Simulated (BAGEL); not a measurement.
# PBE0/def2-SVPD (density fitting with qzvpp-jkfit) run of C3H4O (SMILES OC1C=C1)

What is the energy change on altering one bond length of C3H4O at PBE0/def2-SVPD (density fitting with qzvpp-jkfit)? 

The calculation is run with BAGEL 1.2.2.

## 1. The molecule

C3H4O: 8 atoms, total charge 0, spin state singlet. SMILES: `OC1C=C1`. Geometry: relaxed at PBE0-D4/def2-TZVP.

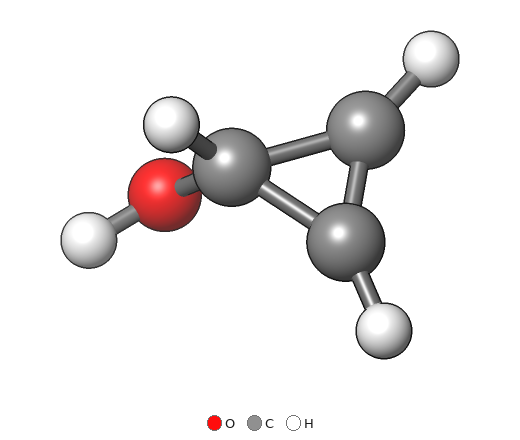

Viewed from a chosen angle; oxygen red, carbon grey, hydrogen white.

## 2. The energy at PBE0/def2-SVPD (density fitting with qzvpp-jkfit)

input.json

```json
{ "bagel" : [

{
  "title" : "molecule",
  "basis" : "def2-svpd.json",
  "df_basis" : "qzvpp-jkfit",
  "angstrom" : true,
  "geometry" : [
    { "atom" : "O", "xyz" : [   -0.597200,    0.916700,   -1.111900 ] },
    { "atom" : "C", "xyz" : [   -0.057900,    0.464200,    0.105400 ] },
    { "atom" : "C", "xyz" : [    1.028700,   -0.519500,    0.034500 ] },
    { "atom" : "C", "xyz" : [   -0.111200,   -0.974700,    0.451300 ] },
    { "atom" : "H", "xyz" : [   -1.441500,    1.337200,   -0.929800 ] },
    { "atom" : "H", "xyz" : [   -0.069800,    1.234900,    0.878700 ] },
    { "atom" : "H", "xyz" : [    2.052300,   -0.702700,   -0.248500 ] },
    { "atom" : "H", "xyz" : [   -0.711100,   -1.813300,    0.764600 ] }
  ]
},
{
  "title" : "ks",
  "xc_func" : "pbe0"
},
{
  "title" : "print",
  "file" : "orbitals.molden",
  "orbitals" : true
}

]}
```

The basis set def2-SVPD is read from a file made from the Basis Set Exchange's data (not shown).

Launch:

```
$ BAGEL_NUM_THREADS=1 BAGEL input.json > input.out
```

The log of the run:

```text
* using 1 threads per process

  ===============================================================
  ===============================================================

  *** Geometry ***

  { "atom" : "O", "xyz" : [     -1.128544,      1.732312,     -2.101186 ] },
  { "atom" : "C", "xyz" : [     -0.109415,      0.877211,      0.199177 ] },
  { "atom" : "C", "xyz" : [      1.943961,     -0.981713,      0.065196 ] },
  { "atom" : "C", "xyz" : [     -0.210138,     -1.841916,      0.852833 ] },
  { "atom" : "H", "xyz" : [     -2.724040,      2.526942,     -1.757067 ] },
  { "atom" : "H", "xyz" : [     -0.131903,      2.333623,      1.660502 ] },
  { "atom" : "H", "xyz" : [      3.878285,     -1.327911,     -0.469597 ] },
  { "atom" : "H", "xyz" : [     -1.343784,     -3.426640,      1.444885 ] },

  Number of auxiliary basis functions:      374

  Since a DF basis is specified, we compute 2- and 3-index integrals:
    o Being stored without compression. Storage requirement is 0.040 GB

  Number of basis functions:      115
  Number of electrons      :       30

    * METHOD: MOLECULE                             0.17

  *** Kohn-Sham DFT ***

    * Removing 14674 points whose weight is below 1.00e-10
    * Grid points: 104574

  === Nuclear Repulsion ===
   109.8352631102

       - DIIS with orbital gradients will be used.

  === KS iteration (pbe0 / def2-svpd.json) ===
      0       -163.75525490          0.11518022           0.44
      1       -145.06320568          0.12801646           0.43
      2       -146.65188548          0.16883845           0.46
      3       -184.33361906          0.09961196           0.46
      4       -190.34942283          0.04217228           0.47
      5       -190.93238693          0.03272134           0.46
      6       -191.08627649          0.02745415           0.45
      7       -191.48049564          0.00555603           0.44
      8       -191.48954454          0.00411791           0.46
      9       -191.49668817          0.00141888           0.46
     10       -191.49760144          0.00014299           0.46
     11       -191.49760770          0.00008891           0.47
     12       -191.49761117          0.00001160           0.45
     13       -191.49761122          0.00000713           0.45
     14       -191.49761124          0.00000226           0.44
     15       -191.49761124          0.00000084           0.45
     16       -191.49761124          0.00000063           0.45
     17       -191.49761124          0.00000016           0.46
     18       -191.49761124          0.00000008           0.46
     19       -191.49761124          0.00000003           0.46
     20       -191.49761124          0.00000002           0.46
     21       -191.49761124          0.00000000           0.43
    * SCF iteration converged.

    * Permanent dipole moment:
           (    0.212370,     0.126509,    -0.564013) a.u.

    * METHOD: KS                                  10.68

    * METHOD: PRINT                                0.02

  ===============================================================
```

It took 11 s on 1 thread of Intel Xeon 6975P-C (Granite Rapids), shared host; peak memory 0.54 GiB.

## 3. The distorted shape at the same level

calc.json

```json
{ "bagel": [

{
  "title": "molecule",
  "basis": "def2-svpd.json",
  "df_basis": "qzvpp-jkfit",
  "angstrom": true,
  "geometry": [
    { "atom": "O", "xyz": [   -0.587680,    0.300148,   -1.730532 ] },
    { "atom": "C", "xyz": [   -0.048380,   -0.152352,   -0.513232 ] },
    { "atom": "C", "xyz": [    1.038220,   -1.136052,   -0.584132 ] },
    { "atom": "C", "xyz": [   -0.101680,   -1.591252,   -0.167332 ] },
    { "atom": "H", "xyz": [   -1.431980,    0.720648,   -1.548432 ] },
    { "atom": "H", "xyz": [   -0.069800,    1.234900,    0.878700 ] },
    { "atom": "H", "xyz": [    2.061820,   -1.319252,   -0.867132 ] },
    { "atom": "H", "xyz": [   -0.701580,   -2.429852,    0.145968 ] }
  ]
},
{ "title": "ks", "xc_func": "pbe0" },
{ "title": "print", "file": "orbitals.molden", "orbitals": true }

]}
```

The basis set def2-SVPD is read from a file made from the Basis Set Exchange's data (not shown).

Launch:

```
$ BAGEL_NUM_THREADS=1 BAGEL calc.json > calc.out
```

The log of the run:

```text
* using 1 threads per process

  ===============================================================
  ===============================================================

  *** Geometry ***

  { "atom" : "O", "xyz" : [     -1.110554,      0.567198,     -3.270232 ] },
  { "atom" : "C", "xyz" : [     -0.091425,     -0.287904,     -0.969868 ] },
  { "atom" : "C", "xyz" : [      1.961951,     -2.146827,     -1.103850 ] },
  { "atom" : "C", "xyz" : [     -0.192147,     -3.007030,     -0.316212 ] },
  { "atom" : "H", "xyz" : [     -2.706050,      1.361827,     -2.926112 ] },
  { "atom" : "H", "xyz" : [     -0.131903,      2.333623,      1.660502 ] },
  { "atom" : "H", "xyz" : [      3.896275,     -2.493025,     -1.638642 ] },
  { "atom" : "H", "xyz" : [     -1.325794,     -4.591755,      0.275840 ] },

  Number of auxiliary basis functions:      374

  Since a DF basis is specified, we compute 2- and 3-index integrals:
    o Being stored without compression. Storage requirement is 0.040 GB

  Number of basis functions:      115
  Number of electrons      :       30

    * METHOD: MOLECULE                             0.17

  *** Kohn-Sham DFT ***

    * Removing 13789 points whose weight is below 1.00e-10
    * Grid points: 105459

  === Nuclear Repulsion ===
   107.1876075445

       - DIIS with orbital gradients will be used.

  === KS iteration (pbe0 / def2-svpd.json) ===
      0       -163.90376328          0.11633452           0.45
      1       -148.49166025          0.11958624           0.46
      2       -147.98195870          0.17422549           0.47
      3       -179.61556348          0.11337151           0.48
      4       -188.75500908          0.06189786           0.48
      5       -189.62984242          0.05604095           0.47
      6       -190.32248194          0.04269672           0.47
      7       -190.78334524          0.03374131           0.46
      8       -191.36115022          0.00511128           0.46
      9       -191.37723324          0.00205526           0.45
     10       -191.37948778          0.00084561           0.47
     11       -191.37983579          0.00012045           0.47
     12       -191.37984025          0.00009022           0.45
     13       -191.37984464          0.00001156           0.40
     14       -191.37984470          0.00000528           0.46
     15       -191.37984472          0.00000174           0.44
     16       -191.37984472          0.00000086           0.45
     17       -191.37984472          0.00000032           0.46
     18       -191.37984472          0.00000018           0.46
     19       -191.37984472          0.00000006           0.45
     20       -191.37984472          0.00000002           0.45
     21       -191.37984472          0.00000001           0.45
    * SCF iteration converged.

    * Permanent dipole moment:
           (    0.166608,     0.709544,    -0.066526) a.u.

    * METHOD: KS                                  10.76

    * METHOD: PRINT                                0.01

  ===============================================================
```

Wall time 11 s (1 thread of Intel Xeon 6975P-C (Granite Rapids), shared host); peak memory 0.54 GiB.

## 4. Summary of results

Level: PBE0/def2-SVPD (density fitting with qzvpp-jkfit).

| quantity | value |
| --- | --- |
| first shape: total energy | -191.49761 Eh |
| first shape: dipole moment | 1.57 D |
| first shape: HOMO energy | -7.51 eV |
| first shape: LUMO energy | -0.04 eV |
| first shape: HOMO–LUMO gap | 7.47 eV |
| distorted shape: total energy | -191.37984 Eh |
| distorted shape: dipole moment | 1.86 D |
| distorted shape: HOMO energy | -6.96 eV |
| distorted shape: LUMO energy | -1.34 eV |
| distorted shape: HOMO–LUMO gap | 5.62 eV |
| energy change with the C2–H6 bond stretched from 1.092 to 1.965 Å | 3.205 eV |

In words: One bond (distorted shape) is far stretched, which a spin-restricted single reference describes badly; a broken-symmetry solution may lie lower. With the C2–H6 bond stretched from 1.092 to 1.965 Å the energy rises by 3.20 eV (74 kcal/mol). The first shape isn't relaxed at this level, so the change isn't measured from a minimum. A restricted reference can't describe the breaking bond well at this length.
